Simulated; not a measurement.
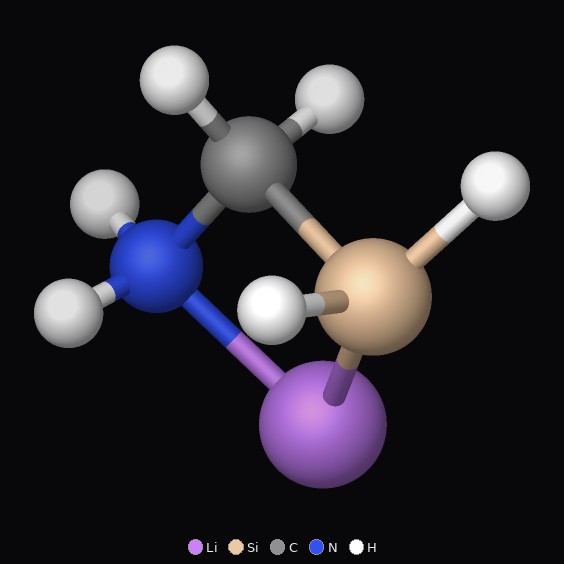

The computed structure is the end point of a PBE0-D4/def2-TZVP optimisation. No frequency run is at hand to confirm it as a minimum. Properties computed with RKS PBE0-D4/def2-TZVPP.

Question: Estimate the HOMO energy (Kohn–Sham orbital).

Answer: −4.84 eV.

Question: Give the LUMO energy (Kohn–Sham orbital) at this level.

Answer: −0.78 eV.

Question: Estimate the dispersion correction.

Answer: −14.9 kJ/mol.

The PBE0-D4/def2-TZVPP run behind this (10 atoms in its input) took 6 s of wall time on 2 threads of Intel Xeon Platinum 8175M. The host was shared, so the time is rough. The program was a development build.
